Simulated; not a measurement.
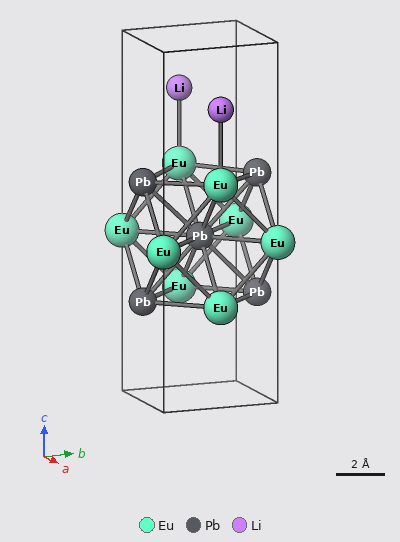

Fig. 1: The structure as given in the input (ball-and-stick view of the cell of the calculation, with the vacuum cut short, seen slightly off an axis). An atom can appear more than once, as a periodic image.

Geometry relaxation of LiEu₃Pb₃ (part 1 of 3)

The run: geometry relaxation of LiEu₃Pb₃ (slab, 7 atoms in the cell). Method and program: DFT PBE, scalar-relativistic, plane waves, PAW, spin-polarised.

The input holds or restrains some coordinates. Forces given for the steps count only the free coordinates. It belongs to a series of runs on one base structure; here: Li put at a top Eu site. Figures and captions count atoms from 1; the log counts them from 0 in places.

## The input
```yaml
crystal:
  lattice:
    - [4.7095310382, 0.0, 0.0]
    - [0.0, 5.1895505397, 0.0]
    - [0.0, 0.0, 24.1895505397]
  atoms:
    - { symbol: Eu, position: [0.0, 0.5, 0.3513913988], spin: 7.58 }
    - { symbol: Pb, position: [0.5, 0.0, 0.3513913988] }
    - { symbol: Eu, position: [0.0, 0.0, 0.4591836881], spin: 7.52 }
    - { symbol: Pb, position: [0.5, 0.5, 0.4599194506] }
    - { symbol: Eu, position: [0.0, 0.5, 0.5699977301], spin: 7.59 }
    - { symbol: Pb, position: [0.5, 0.0, 0.5646240747] }
    - { symbol: Li, position: [0.0, 0.5, 0.7047666666], spin: 1.0 }
basis:
  ecutwfc: 420
kpoints:
  mp_grid: { grid: [6, 6, 1] }
hamiltonian:
  xc: pbe
scf:
  occupations: { method: gaussian, width: 0.1 }
  lower_state_search: "off"
output:
  forces: true
  eigenvalues: true
  populations: true
  write_density: true
  write_potential: true
  elf: true
  volumetric_format: npy
magnetization:
  spin_polarized: true
relax:
  adjacent_minimum: "off"
  f_tol: 0.03
  max_steps: 70
  constraints: [{ sites: [0, 1] }]
efield:
  axis: 3
  dipole_correction: true
  ramp_width: 0.04
```

Hardware: 4 threads of Arm Neoverse V1, 24 GiB of memory available, shared host.

Command:
```bash
dft run input.yaml --threads 4 --pin off --max-ram 10240MiB --backend cpu --events-out ev --progress --plain --runs-dir out
```

## What the program printed
```
Eu: projections on atomic orbitals take those of the free atom [Kr 4d10] 4f7 5s2 5p6 5d0 6s2, of charge +0.00 (hamiltonian.pseudopotentials.projection_atoms); the dataset's partial waves leave at most 1.0e-3 of an orbital's norm unspanned inside its sphere
Engine: dft, aarch64-unknown-linux-gnu
Pseudopotentials: kind: paw
Pseudopotential: Eu, paw, valence charge 17, recommended cutoff 420 eV (normal), Eu.paw
Pseudopotential: Pb, paw, valence charge 14, recommended cutoff 420 eV (normal), Pb.paw
Pseudopotential: Li, paw, valence charge 3, recommended cutoff 420 eV (normal), Li.paw
Functional definition: PBE
  parameter kappa = 0.804
  parameter beta = 0.06672455060314922
  exchange = pbe_x(kappa = kappa, mu = beta*pi^2/3)
  correlation = pbe_c(beta = beta)
Crystal: 7 atoms, lattice volume = 591.201 Å³
Basis set: ecut = 420 eV, 11515 PW (Γ), exchange–correlation on 64×72×324 points (8 copies of the dense FFT grid, shifted against one another)
Bands: 72, of which v1, the nominal top of the filled ones, is band 48 counted from 1 (47 counted from 0)
Symmetry: 4 space group operations
k-points: 16 of 36
Non-local potential: Eu, projectors of the file, l = 0: 3, l = 1: 2, l = 2: 2, l = 3: 3
Non-local potential: Pb, projectors of the file, l = 0: 2, l = 1: 2, l = 2: 2, l = 3: 2
Non-local potential: Li, projectors of the file, l = 0: 3, l = 1: 2, l = 2: 1
PAW form: soft (Blöchl's): semilocal exchange-correlation on the pseudo side does not see the compensation charge
PAW one-centre angular grid: Eu, 590 points (default); XC on 64 Gauss nodes
PAW one-centre angular grid: Pb, 590 points (default); XC on 64 Gauss nodes
PAW one-centre angular grid: Li, 110 points (default); XC on 64 Gauss nodes
Initial density: superposition of atomic densities (neutral atoms: chi_scale 0, normalization atom)
Starting moments: Σ|m| = 23.69 μB on 4 of 7 sites
Initial wavefunctions: pseudopotential atomic-orbital guess
Functional: x = pbe(κ = 0.804, μ = 0.2195149727645171), c = pbe(β = 0.06672455060314922)
SCF iter   1: F=—  HF=-62220.135490 eV  |F-HF|=—  |Δ(HF+E_count)|=         —  Δρ=1.41e-1 (↑1.41e-1 ↓1.03e-1)  dr2=3.29e1  dr2_m=7.98e1  M=23.471 μB ∫|m|=23.601 μB  β_m=0.30  ethr=3.10e-3  p=-0.000 e·Å  D=-4.98e-7 V/Å  ΔV_dip=0.00 eV  dr2_dipole=3.51e0  V_vac-E_F(+/−)=5.84/5.84 eV  ⟨swp⟩=7.8  Hψ=9608  notcnv=0
efield: sawtooth ramp at fractional position 0.0081 (placed from the atoms, in the widest stretch of the axis that holds none; the zero of the levels goes with the place), width 0.0400; the density the first Hamiltonian is built on has a dipole p = -0.000 e·Å; the dipole correction subtracts the counter field D = -4.98e-7 V/Å, which shifts the + side's vacuum level by +0.00 eV against the − side's; the planar-averaged density in the ramp window peaks in size at 5.6e-7 e/Å³
preconditioner: auto → LDOS  [metal: Δε(μ)=0.006 eV  Ē_g=11.340 eV  σ=0.100 eV  W_gap=0.03  n_scr=90 (ndim 8)  ℏωp=13.6 eV  f_vac=0.517  D(μ)=5.64/eV (n_scr^D=16)]
spin=Collinear: LDOS preconditioning applied to the charge; magnetization (m = ρ↑ − ρ↓) channel mixes plain (no charge-response kernel on spin).
SCF iter   2: F=—  HF=-62220.430345 eV  |F-HF|=—  |Δ(HF+E_count)|=   2.95e-1  Δρ=8.90e-2 (↑8.90e-2 ↓7.55e-2)  dr2=6.52e0  dr2_m=3.65e1  M=22.927 μB ∫|m|=23.030 μB  β_m=0.30  ethr=3.10e-3  p=0.280 e·Å  D=8.58e-2 V/Å  ΔV_dip=-2.08 eV  dr2_dipole=6.66e-2  V_vac-E_F(+/−)=2.95/5.02 eV  ⟨swp⟩=4.5  Hψ=5874  notcnv=0  defer=258  κ⁻¹=1.0e0(r=1)
SCF iter   3: F=—  HF=-62222.392855 eV  |F-HF|=—  |Δ(HF+E_count)|=    1.96e0  Δρ=5.46e-2 (↑3.81e-2 ↓5.46e-2)  dr2=1.03e1  dr2_m=1.13e1  M=21.376 μB ∫|m|=21.492 μB  β_m=0.30  ethr=3.10e-3  p=0.386 e·Å  D=1.18e-1 V/Å  ΔV_dip=-2.86 eV  dr2_dipole=6.71e0  V_vac-E_F(+/−)=1.34/4.20 eV  ⟨swp⟩=9.0  Hψ=8725  notcnv=0  defer=265  κ⁻¹=1.5e-2(r=2)
SCF iter   4: F=—  HF=-62224.365103 eV  |F-HF|=—  |Δ(HF+E_count)|=    1.97e0  Δρ=7.10e-2 (↑7.10e-2 ↓4.21e-2)  dr2=7.56e1  dr2_m=6.96e0  M=18.981 μB ∫|m|=19.217 μB  β_m=0.30  ethr=3.10e-3  p=0.451 e·Å  D=1.38e-1 V/Å  ΔV_dip=-3.34 eV  dr2_dipole=1.02e1  V_vac-E_F(+/−)=0.62/3.96 eV  ⟨swp⟩=7.3  Hψ=5659  notcnv=0  defer=268  κ⁻¹=9.4e-3(r=3)
SCF iter   5: F=—  HF=-62225.587527 eV  |F-HF|=—  |Δ(HF+E_count)|=    1.22e0  Δρ=1.21e-1 (↑1.21e-1 ↓4.06e-2)  dr2=1.85e2  dr2_m=1.44e1  M=18.050 μB ∫|m|=18.361 μB  β_m=0.30  ethr=3.10e-3  p=0.458 e·Å  D=1.40e-1 V/Å  ΔV_dip=-3.39 eV  dr2_dipole=4.11e0  V_vac-E_F(+/−)=0.37/3.76 eV  ⟨swp⟩=5.0  Hψ=3863  notcnv=0  defer=260  κ⁻¹=6.3e-3(r=4)
SCF iter   6: F=—  HF=-62225.061866 eV  |F-HF|=—  |Δ(HF+E_count)|=   5.26e-1  Δρ=1.06e-1 (↑1.06e-1 ↓4.69e-2)  dr2=1.75e2  dr2_m=7.62e0  M=18.051 μB ∫|m|=18.449 μB  β_m=0.30  ethr=3.10e-3  p=0.412 e·Å  D=1.26e-1 V/Å  ΔV_dip=-3.05 eV  dr2_dipole=7.47e-1  V_vac-E_F(+/−)=0.66/3.71 eV  ⟨swp⟩=7.1  Hψ=5472  notcnv=0  defer=227  κ⁻¹=1.2e-3(r=5)
SCF iter   7: F=—  HF=-62223.285131 eV  |F-HF|=—  |Δ(HF+E_count)|=    1.78e0  Δρ=5.21e-2 (↑2.83e-2 ↓5.21e-2)  dr2=3.47e1  dr2_m=3.71e0  M=19.729 μB ∫|m|=20.062 μB  β_m=0.30  ethr=3.10e-3  p=0.326 e·Å  D=9.99e-2 V/Å  ΔV_dip=-2.42 eV  dr2_dipole=2.21e-1  V_vac-E_F(+/−)=1.20/3.62 eV  ⟨swp⟩=5.9  Hψ=4648  notcnv=0  defer=224  κ⁻¹=7.4e-4(r=6)
SCF iter   8: F=—  HF=-62223.273391 eV  |F-HF|=—  |Δ(HF+E_count)|=   1.17e-2  Δρ=4.57e-2 (↑1.89e-2 ↓4.57e-2)  dr2=9.74e0  dr2_m=5.23e0  M=20.571 μB ∫|m|=20.788 μB  β_m=0.30  ethr=3.10e-3  p=0.326 e·Å  D=9.99e-2 V/Å  ΔV_dip=-2.42 eV  dr2_dipole=7.95e-1  V_vac-E_F(+/−)=1.18/3.59 eV  ⟨swp⟩=3.0  Hψ=2862  notcnv=0  defer=220  κ⁻¹=4.9e-4(r=7)
SCF iter   9: F=—  HF=-62223.589436 eV  |F-HF|=—  |Δ(HF+E_count)|=   3.16e-1  Δρ=3.70e-2 (↑1.97e-2 ↓3.70e-2)  dr2=5.43e0  dr2_m=4.23e0  M=20.709 μB ∫|m|=20.911 μB  β_m=0.30  ethr=3.10e-3  p=0.336 e·Å  D=1.03e-1 V/Å  ΔV_dip=-2.49 eV  dr2_dipole=2.00e0  V_vac-E_F(+/−)=0.99/3.47 eV  ⟨swp⟩=3.4  Hψ=3067  notcnv=0  defer=224  κ⁻¹=1.5e-4(r=8)
SCF iter  10: F=—  HF=-62223.748805 eV  |F-HF|=—  |Δ(HF+E_count)|=   1.59e-1  Δρ=3.06e-2 (↑3.06e-2 ↓2.86e-2)  dr2=4.46e0  dr2_m=4.34e0  M=20.792 μB ∫|m|=21.010 μB  β_m=0.30  ethr=3.10e-3  p=0.310 e·Å  D=9.50e-2 V/Å  ΔV_dip=-2.30 eV  dr2_dipole=2.35e0  V_vac-E_F(+/−)=0.99/3.28 eV  ⟨swp⟩=3.0  Hψ=2843  notcnv=0  defer=226  κ⁻¹=5.7e-5(r=8)
SCF iter  11: F=—  HF=-62223.887369 eV  |F-HF|=—  |Δ(HF+E_count)|=   1.39e-1  Δρ=2.63e-2 (↑2.63e-2 ↓2.05e-2)  dr2=4.09e-1  dr2_m=2.93e0  M=21.279 μB ∫|m|=21.467 μB  β_m=0.30  ethr=3.10e-3  p=0.255 e·Å  D=7.82e-2 V/Å  ΔV_dip=-1.89 eV  dr2_dipole=1.23e-1  V_vac-E_F(+/−)=1.43/3.32 eV  ⟨swp⟩=4.2  Hψ=3022  notcnv=0  defer=232  κ⁻¹=1.2e-4(r=8)
SCF iter  12: F=—  HF=-62224.018063 eV  |F-HF|=—  |Δ(HF+E_count)|=   1.31e-1  Δρ=2.10e-2 (↑2.10e-2 ↓1.43e-2)  dr2=4.33e-1  dr2_m=1.66e0  M=21.299 μB ∫|m|=21.483 μB  β_m=0.30  ethr=4.26e-4  p=0.252 e·Å  D=7.70e-2 V/Å  ΔV_dip=-1.86 eV  dr2_dipole=9.64e-2  V_vac-E_F(+/−)=1.47/3.33 eV  ⟨swp⟩=2.8  Hψ=3055  notcnv=0  defer=259  κ⁻¹=9.9e-7(r=8)
SCF iter  13: F=—  HF=-62224.065929 eV  |F-HF|=—  |Δ(HF+E_count)|=   4.79e-2  Δρ=1.57e-2 (↑1.57e-2 ↓1.01e-2)  dr2=4.37e-1  dr2_m=8.67e-1  M=21.214 μB ∫|m|=21.399 μB  β_m=0.30  ethr=4.26e-4  p=0.247 e·Å  D=7.56e-2 V/Å  ΔV_dip=-1.83 eV  dr2_dipole=1.32e-1  V_vac-E_F(+/−)=1.41/3.23 eV  ⟨swp⟩=3.1  Hψ=2765  notcnv=0  defer=256  κ⁻¹=1.4e-6(r=8)
SCF iter  14: F=—  HF=-62224.066026 eV  |F-HF|=—  |Δ(HF+E_count)|=   9.66e-5  Δρ=1.04e-2 (↑1.04e-2 ↓7.30e-3)  dr2=2.82e-1  dr2_m=3.94e-1  M=21.170 μB ∫|m|=21.360 μB  β_m=1.20  ethr=4.26e-4  p=0.232 e·Å  D=7.09e-2 V/Å  ΔV_dip=-1.71 eV  dr2_dipole=1.16e-1  V_vac-E_F(+/−)=1.51/3.22 eV  ⟨swp⟩=4.0  Hψ=2998  notcnv=0  defer=267
Mixer restart at iter 14: flushing history
spin-set hold released at iteration 14 (site moments contracting): the magnetisation degrees of freedom join the quasi-Newton model from the next iteration; the mixer history was flushed
SCF iter  15: F=—  HF=-62223.948517 eV  |F-HF|=—  |Δ(HF+E_count)|=   1.18e-1  Δρ=3.13e-3 (↑1.37e-3 ↓3.13e-3)  dr2=9.24e-2  dr2_m=2.01e-2  M=21.158 μB ∫|m|=21.359 μB  β_m=0.30  ethr=2.94e-4  p=0.203 e·Å  D=6.22e-2 V/Å  ΔV_dip=-1.50 eV  dr2_dipole=4.12e-2  V_vac-E_F(+/−)=1.73/3.23 eV  ⟨swp⟩=4.8  Hψ=4736  notcnv=0  defer=267
density mixer auto → msr1: a metal under ldos (density of states about μ 2.23 of a free-electron gas's, 90 screened modes)
SCF iter  16: F=—  HF=-62223.987755 eV  |F-HF|=—  |Δ(HF+E_count)|=   3.92e-2  Δρ=2.78e-3 (↑1.34e-3 ↓2.78e-3)  dr2=4.68e-2  dr2_m=2.07e-2  M=21.154 μB ∫|m|=21.354 μB  β_m=0.65  ethr=9.62e-5  p=0.180 e·Å  D=5.50e-2 V/Å  ΔV_dip=-1.33 eV  dr2_dipole=1.57e-2  V_vac-E_F(+/−)=1.91/3.24 eV  ⟨swp⟩=3.9  Hψ=3041  notcnv=0  defer=261
SCF iter  17: F=—  HF=-62224.053237 eV  |F-HF|=—  |Δ(HF+E_count)|=   6.55e-2  Δρ=1.11e-3 (↑1.11e-3 ↓5.09e-4)  dr2=4.13e-3  dr2_m=3.27e-3  M=21.090 μB ∫|m|=21.290 μB  β_m=0.63  ethr=4.87e-5  p=0.122 e·Å  D=3.74e-2 V/Å  ΔV_dip=-0.91 eV  dr2_dipole=2.87e-4  V_vac-E_F(+/−)=2.34/3.25 eV  ⟨swp⟩=5.8  Hψ=5708  notcnv=0  defer=279
SCF iter  18: F=—  HF=-62224.053972 eV  |F-HF|=—  |Δ(HF+E_count)|=   7.35e-4  Δρ=5.73e-4 (↑5.73e-4 ↓1.89e-4)  dr2=3.63e-3  dr2_m=5.20e-4  M=21.112 μB ∫|m|=21.309 μB  β_m=0.68  ethr=4.30e-6  p=0.117 e·Å  D=3.58e-2 V/Å  ΔV_dip=-0.87 eV  dr2_dipole=4.01e-5  V_vac-E_F(+/−)=2.39/3.25 eV  ⟨swp⟩=3.6  Hψ=3965  notcnv=0  defer=263
SCF iter  19: F=—  HF=-62224.054321 eV  |F-HF|=—  |Δ(HF+E_count)|=   3.49e-4  Δρ=2.68e-4 (↑2.68e-4 ↓9.48e-5)  dr2=1.05e-3  dr2_m=1.26e-4  M=21.095 μB ∫|m|=21.291 μB  β_m=0.82  ethr=3.78e-6  p=0.105 e·Å  D=3.20e-2 V/Å  ΔV_dip=-0.78 eV  dr2_dipole=1.14e-4  V_vac-E_F(+/−)=2.48/3.25 eV  ⟨swp⟩=2.5  Hψ=2976  notcnv=0  defer=255
SCF iter  20: F=—  HF=-62224.054477 eV  |F-HF|=—  |Δ(HF+E_count)|=   1.57e-4  Δρ=1.12e-4 (↑1.12e-4 ↓4.75e-5)  dr2=2.77e-4  dr2_m=1.86e-5  M=21.099 μB ∫|m|=21.292 μB  β_m=0.91  ethr=1.09e-6  p=0.100 e·Å  D=3.05e-2 V/Å  ΔV_dip=-0.74 eV  dr2_dipole=3.45e-5  V_vac-E_F(+/−)=2.52/3.26 eV  ⟨swp⟩=2.3  Hψ=2794  notcnv=0  defer=249
SCF iter  21: F=—  HF=-62224.054548 eV  |F-HF|=—  |Δ(HF+E_count)|=   7.01e-5  Δρ=1.66e-4 (↑1.66e-4 ↓3.48e-5)  dr2=1.72e-4  dr2_m=4.66e-5  M=21.098 μB ∫|m|=21.289 μB  β_m=0.72  ethr=2.89e-7  p=0.098 e·Å  D=2.99e-2 V/Å  ΔV_dip=-0.72 eV  dr2_dipole=1.27e-5  V_vac-E_F(+/−)=2.53/3.26 eV  ⟨swp⟩=2.2  Hψ=2721  notcnv=0  defer=249
SCF iter  22: F=—  HF=-62224.054561 eV  |F-HF|=—  |Δ(HF+E_count)|=   1.40e-5  Δρ=2.49e-5 (↑2.49e-5 ↓1.69e-5)  dr2=2.64e-5  dr2_m=9.49e-7  M=21.101 μB ∫|m|=21.291 μB  β_m=0.70  ethr=1.79e-7  p=0.096 e·Å  D=2.94e-2 V/Å  ΔV_dip=-0.71 eV  dr2_dipole=5.84e-6  V_vac-E_F(+/−)=2.54/3.26 eV  ⟨swp⟩=1.9  Hψ=2632  notcnv=0  defer=244
SCF iter  23: F=-62224.054573 eV  HF=-62224.054575 eV  |F-HF|=2.75e-6  |Δ(HF+E_count)|=   1.39e-5  Δρ=3.31e-5 (↑3.31e-5 ↓1.08e-5)  dr2=5.94e-6  dr2_m=2.19e-6  M=21.102 μB ∫|m|=21.290 μB  ethr=2.34e-8  p=0.095 e·Å  D=2.92e-2 V/Å  ΔV_dip=-0.71 eV  dr2_dipole=2.62e-8  V_vac-E_F(+/−)=2.55/3.26 eV  ⟨swp⟩=28.6  Hψ=29959  notcnv=0
SCF 1 converged in 23 iterations: F = -62224.054573 eV  dr2 = 5.94e-6
  Residual-converged pass: ⟨swp⟩=1.2  Hψ=2437  notcnv=0  max |occ|·‖R‖ = 7.0e-9 eV (tolerance 1.0e-8 eV)  dr2=5.94e-6  dr2_m=2.19e-6  dr2_onsite=4.64e-6  max |Δocc| = 3.4e-10
  greatest PAW one-centre occupation: 1.000 electrons in one spin orbital (limit 2), on the Eu atom at site 4 (counted from 0), in its partial waves of l = 0
relax step   1: F+E_penalty+E_count = -62224.05457262 eV  Δ(F+E_penalty+E_count) = +0.000e0 eV  max|allowed force component| = 2.749e-1 eV/Å  Δτ_max = 0.0000 Å  (23 SCF iters, dr2 threshold 2.25e-5 eV, accepted)
Initial density: handed on by an earlier stage of this run
Starting moments: Σ|m| = 23.69 μB on 4 of 7 sites; this step starts from the density that it was given
Initial wavefunctions: those handed on with the density
iter 1 solved again at ethr=1.43e-4 eV; its pass at ethr=3.10e-3 eV (dr2=1.37e-1 eV) is discarded
```

The PBE relaxation behind this (7 atoms in its input) took 10 min on 4 threads of Arm Neoverse V1. The machine was shared, so the time is rough. The program was a development build.
